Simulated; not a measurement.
Geometry relaxation, with input and output: HfNH4Cl2OF (part 1 of 2)

System: HfNH4Cl2OF.
Method: RKS PBE-D4/def2-SVP.

The input holds or restrains some coordinates. It belongs to a series of runs on one base structure; here: pulled along the bonds that form and break, towards end A.

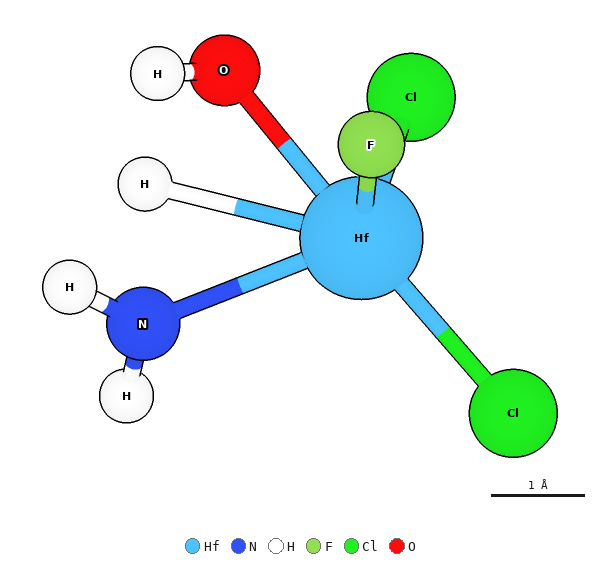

The input geometry (ball-and-stick view, seen on its broad side). Sticks mark near contacts. Bond lengths as drawn: Cl–Hf 2.52 Å, F–Hf 1.98 Å, Hf–N 2.56 Å, Hf–O 2.37 Å, H–Hf 2.45 Å, H–N 1.06 Å and H–O 1.01 Å.

### The input
```yaml
crystal:
  periodic: [false, false, false]
  atoms:
    - { symbol: Hf, position_ang: [0.0, 0.0, 0.0] }
    - { symbol: "N", position_ang: [0.0, 0.0, 2.56] }
    - { symbol: H, position_ang: [-0.877, -0.2713, 3.09] }
    - { symbol: H, position_ang: [0.877, 0.2713, 3.09] }
    - { symbol: F, position_ang: [1.8671, 0.0, -0.6593] }
    - { symbol: Cl, position_ang: [-1.1869, 2.0563, -0.8392] }
    - { symbol: Cl, position_ang: [-1.1869, -2.0563, -0.8392] }
    - { symbol: O, position_ang: [0.8885, 2.0662, 0.7473] }
    - { symbol: H, position_ang: [1.6795, 1.8943, 1.3513] }
    - { symbol: H, position_ang: [0.5575, 1.2964, 1.9994] }
basis:
  gaussian: { orbitals: def2-SVP }
hamiltonian:
  xc: pbe
  dispersion: d4
relax:
  f_tol: 0.15
  max_steps: 25
  restrain:
    - { distance: [0, 7], at: 3.27, k: 30.0 }
    - { distance: [9, 1], at: 2.26, k: 30.0 }
    - { distance: [0, 1], at: 2.21, k: 30.0 }
    - { distance: [9, 7], at: 1.01, k: 30.0 }
output:
  orbitals: {}
```

Run on 4 threads of Arm Neoverse V2, 24 GiB of memory available, shared host.

Launched with:
```bash
dft run input.yaml --threads 4 --pin off --max-ram 5120MiB --backend cpu --events-out ev --progress --plain --runs-dir out
```

### The program's output
```
The last accepted step is kept in [file] (removed where the run ends without a failure and the disk answers)
Engine: dft, aarch64-unknown-linux-gnu
Functional definition: PBE
  parameter kappa = 0.804
  parameter beta = 0.06672455060314922
  exchange = pbe_x(kappa = kappa, mu = beta*pi^2/3)
  correlation = pbe_c(beta = beta)
1399 factors; their error is unknown
mean field evaluation 1: about -32632.4688 eV, gradient 8.5e1 eV
mean field evaluation 2: about -32324.7660 eV, gradient 3.3e2 eV
mean field evaluation 4: about -32641.9960 eV, gradient 4.8e1 eV
mean field evaluation 8: about -32647.0432 eV, gradient 7.9e-1 eV
mean field evaluation 16: about -32646.9404 eV, gradient 4.6e-4 eV
mean field -32646.94036271 eV, -1199.7529294385 hartree, gradient 1.9e-5 eV, S^2 0.000000; 0 other end points of the search recorded, 0 dependent functions left out
the calculation of the forces begins
reference -32646.94044152 eV, -1199.7529323347 hartree; 37, 37 occupied and 93, 93 virtual orbitals, 1399 factors
relax step   1: F+E_penalty+E_count = -32647.17807405 eV  Δ(F+E_penalty+E_count) = +0.000e0 eV  max|allowed force component| = 3.573e0 eV/Å  E_restraint = 25.93415416 eV  max|allowed force component, restraints' pulls added| = 2.669e1 eV/Å  Δτ_max = 0.0000 Å  (34 SCF iters, accepted)
  distance Hf 0 - O 7 = 2.3700 Å
  distance H 9 - N 1 = 1.5185 Å
  distance Hf 0 - N 1 = 2.5600 Å
  distance H 9 - O 7 = 1.5066 Å
these checks for a lower state are left out or cut short: starts, cluster_reference, orbital_swaps, neighbouring_geometries, increment
1399 factors; their error is unknown
mean field -32647.15905955 eV, -1199.7609663992 hartree, gradient 1.7e-5 eV, S^2 0.000000; 0 other end points of the search recorded, 0 dependent functions left out
[... from here on the field's lines of each further geometry are left out, up to the last ...]
relax step   2: F+E_penalty+E_count = -32647.39253008 eV  Δ(F+E_penalty+E_count) = -2.145e-1 eV  max|allowed force component| = 3.532e0 eV/Å  E_restraint = 11.63188742 eV  max|allowed force component, restraints' pulls added| = 1.907e1 eV/Å  Δτ_max = 0.1952 Å  (44 SCF iters, accepted)
relax step   3: F+E_penalty+E_count = -32647.99039241 eV  Δ(F+E_penalty+E_count) = -5.979e-1 eV  max|allowed force component| = 4.322e0 eV/Å  E_restraint = 3.81019011 eV  max|allowed force component, restraints' pulls added| = 9.220e0 eV/Å  Δτ_max = 0.1900 Å  (38 SCF iters, accepted)
relax step   4: F+E_penalty+E_count = -32648.91710999 eV  Δ(F+E_penalty+E_count) = -9.267e-1 eV  max|allowed force component| = 3.697e0 eV/Å  E_restraint = 0.68907971 eV  max|allowed force component, restraints' pulls added| = 3.719e0 eV/Å  Δτ_max = 0.1947 Å  (37 SCF iters, accepted)
relax step   5: F+E_penalty+E_count = -32649.88854443 eV  Δ(F+E_penalty+E_count) = -9.714e-1 eV  max|allowed force component| = 1.945e0 eV/Å  E_restraint = 0.04999257 eV  max|allowed force component, restraints' pulls added| = 1.513e0 eV/Å  Δτ_max = 0.1948 Å  (36 SCF iters, accepted)
relax step   6: F+E_penalty+E_count = -32650.09798437 eV  Δ(F+E_penalty+E_count) = -2.094e-1 eV  max|allowed force component| = 1.902e0 eV/Å  E_restraint = 0.04780466 eV  max|allowed force component, restraints' pulls added| = 2.502e0 eV/Å  Δτ_max = 0.1948 Å  (35 SCF iters, accepted)
relax step   7: F+E_penalty+E_count = -32650.34861693 eV  Δ(F+E_penalty+E_count) = -2.506e-1 eV  max|allowed force component| = 1.708e0 eV/Å  E_restraint = 0.05213434 eV  max|allowed force component, restraints' pulls added| = 7.037e-1 eV/Å  Δτ_max = 0.1997 Å  (38 SCF iters, accepted)
relax step   8: F+E_penalty+E_count = -32650.37285630 eV  Δ(F+E_penalty+E_count) = -2.424e-2 eV  max|allowed force component| = 1.840e0 eV/Å  E_restraint = 0.04234619 eV  max|allowed force component, restraints' pulls added| = 2.357e-1 eV/Å  Δτ_max = 0.2000 Å  (36 SCF iters, accepted)
relax step   9: F+E_penalty+E_count = -32650.41949285 eV  Δ(F+E_penalty+E_count) = -4.664e-2 eV  max|allowed force component| = 1.931e0 eV/Å  E_restraint = 0.05513622 eV  max|allowed force component, restraints' pulls added| = 2.075e-1 eV/Å  Δτ_max = 0.1999 Å  (35 SCF iters, accepted)
relax step  10: F+E_penalty+E_count = -32650.41913355 eV  Δ(F+E_penalty+E_count) = +3.593e-4 eV  max|allowed force component| = 1.765e0 eV/Å  E_restraint = 0.05246307 eV  max|allowed force component, restraints' pulls added| = 1.623e-1 eV/Å  Δτ_max = 0.2000 Å  (37 SCF iters, accepted)
relax step  11: F+E_penalty+E_count = -32650.40455837 eV  Δ(F+E_penalty+E_count) = +1.458e-2 eV  max|allowed force component| = 1.945e0 eV/Å  E_restraint = 0.05130763 eV  max|allowed force component, restraints' pulls added| = 5.087e-1 eV/Å  Δτ_max = 0.1432 Å  (32 SCF iters, rejected (line search))
the calculation of the forces begins
reference -32650.20331525 eV, -1199.8728407327 hartree; 37, 37 occupied and 93, 93 virtual orbitals, 1399 factors
relax step  12: F+E_penalty+E_count = -32650.42983649 eV  Δ(F+E_penalty+E_count) = -1.070e-2 eV  max|allowed force component| = 1.863e0 eV/Å  E_restraint = 0.05469590 eV  max|allowed force component, restraints' pulls added| = 5.529e-2 eV/Å  Δτ_max = 0.0617 Å  (31 SCF iters, accepted)
  distance Hf 0 - O 7 = 3.2563 Å
  distance H 9 - N 1 = 2.2570 Å
  distance Hf 0 - N 1 = 2.1532 Å
  distance H 9 - O 7 = 0.9950 Å
1399 factors; their error is unknown
mean field evaluation 128: about -32650.2032 eV, gradient 2.3e-2 eV
```

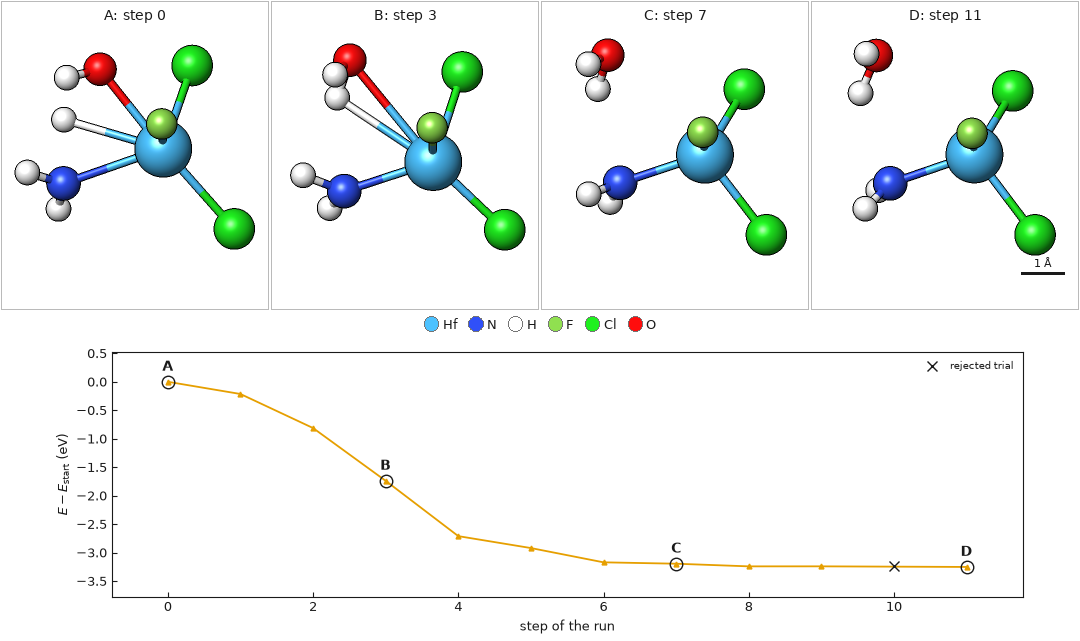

Frames of the restrained relaxation (ball-and-stick view, seen at a tilt) above the curves, on which the letters mark them (the first geometry is step 0 here and step 1 in the log).

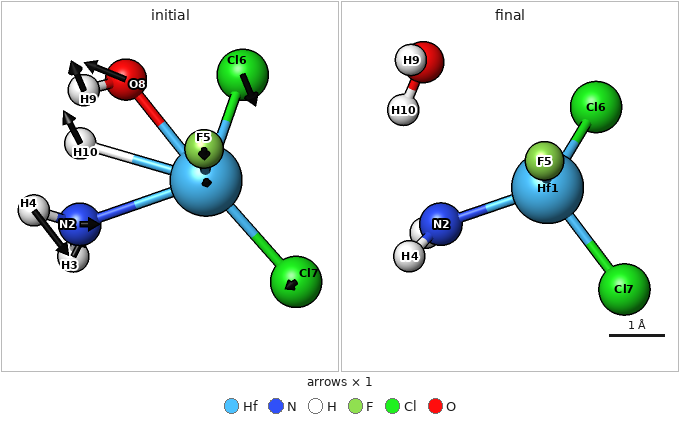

Before (left) and after (right) the restrained relaxation, at one scale (ball-and-stick view, seen at a tilt). The black arrows give the displacements, at true length. The energy falls by 3.252 eV in 11 geometry steps. The largest force component goes from 3.6 to 1.9 eV/Å. The line search rejected the trial step at point 10 (counted from 0) and went back. The atom that moves furthest after the best rigid fit is H4 (1.07 Å). By element the largest moves are H 1.07 Å, O 0.85 Å, Cl 0.69 Å, N 0.39 Å, F 0.27 Å, Hf 0.18 Å. Among the contacts that change: Hf1–O8 2.370 → 3.256 Å, Hf1–H10 2.447 → 3.023 Å, O8–H10 1.507 → 0.995 Å, Hf1–N2 2.560 → 2.153 Å. New bonds form: O8–H10 (1.51 → 1.00 Å). Bonds break: Hf1–O8 (2.37 → 3.26 Å). Among the angles that change: H3–N2–H4 120.0° → 108.4°, F5–Hf1–Cl6 109.5° → 120.3°, F5–Hf1–Cl7 109.5° → 104.4°. (Atoms are counted from 1 in the order of the input.)

```
mean field -32650.20323421 eV, -1199.8728377545 hartree, gradient 1.3e-5 eV, S^2 0.000000; 1 other end points of the search recorded, 0 dependent functions left out
the calculation of the forces begins
reference -32650.20331525 eV, -1199.8728407327 hartree; 37, 37 occupied and 93, 93 virtual orbitals, 1399 factors
Total energy: -32650.42991753 eV, -1199.8811682129 hartree
Atom 0 at    -0.129412    -0.108615     0.049370 Å, force     0.216238     0.347445     1.862997 eV/Å
Atom 1 at    -0.124331    -0.092624     2.202516 Å, force     0.037295     0.062636    -1.715390 eV/Å
Atom 2 at    -0.962395     0.099242     2.764761 Å, force    -0.013739    -0.003378     0.000817 eV/Å
Atom 3 at     0.518016    -0.665524     2.763484 Å, force    -0.002817    -0.005463     0.003452 eV/Å
Atom 4 at     1.693266    -0.150502    -0.540464 Å, force    -0.055294     0.007237     0.011957 eV/Å
Atom 5 at    -1.623963     1.490753    -0.822631 Å, force     0.009743     0.004250     0.002735 eV/Å
Atom 6 at    -1.007951    -2.185167    -0.622186 Å, force     0.007905    -0.003164     0.003650 eV/Å
Atom 7 at     1.199228     2.562161     1.355209 Å, force    -0.290604    -0.615507     0.143997 eV/Å
Atom 8 at     2.159429     2.393067     1.303179 Å, force    -0.011598     0.000733    -0.008344 eV/Å
Atom 9 at     0.896912     1.914108     2.047063 Å, force     0.102870     0.205210    -0.305872 eV/Å
Dipole moment:     0.261914    -0.131569     0.684043 e Å
```

### Trajectory as extended XYZ (Å, eV, eV/Å), 12 frames, from step=1 to step=12
```
10
Properties=species:S:1:pos:R:3:forces:R:3 step=1 energy=-32647.17807
Hf    0.0000    0.0000    0.0000    1.1949   2.5783   0.6766
N     0.0000    0.0000    2.5600    1.5177   1.2612  -2.6744
H    -0.8770   -0.2713    3.0900    1.2643   0.9758  -0.1934
H     0.8770    0.2713    3.0900   -1.2051  -1.5248   0.3384
F     1.8671    0.0000   -0.6593   -1.8733  -0.7561   0.3671
Cl   -1.1869    2.0563   -0.8392   -0.1077  -2.0596  -0.1043
Cl   -1.1869   -2.0563   -0.8392    0.7936   1.3995   0.6506
O     0.8885    2.0662    0.7473    0.5461  -2.6808   3.5730
H     1.6795    1.8943    1.3513    0.3605   0.7236  -1.3971
H     0.5575    1.2964    1.9994   -2.4910   0.0829  -1.2364
```
